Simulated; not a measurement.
# The potential across honeycomb ZnO under 2H-WS₂

Honeycomb ZnO under 2H-WS₂ between vacuum on both sides (PBE-D3(BJ), 18 × 18 k-points in the plane). The curve is the electrostatic potential energy of an electron, averaged over planes parallel to the surface; zero is the valence edge.

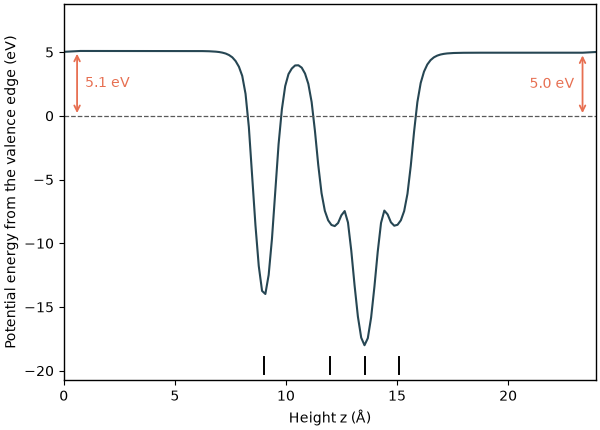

Away from the layers the potential is flat, and its height above the valence edge is the ionisation energy: 5.0 eV on the upper face and 5.1 eV on the lower one. The difference of 0.1 eV is the step that the slab's dipole makes between its two sides. The ticks at the foot mark the four atomic layers, 6.1 Å from the first to the last. Near the atoms the curve depends on how their cores are smoothed; only its flat parts count here. PBE puts the valence edge too high as a rule, so measured ionisation energies tend to be larger. Both sheets share one cell in the plane, so at least one of them is strained.

Values given without a source come from calculations.

Measured cost: 40 s on 2 threads of Arm Neoverse N1, shared host (SCF, bands and DOS, PBE-D3(BJ), ZnWS2O, 5 atoms, k-mesh 18×18×1, cutoff 420 eV).
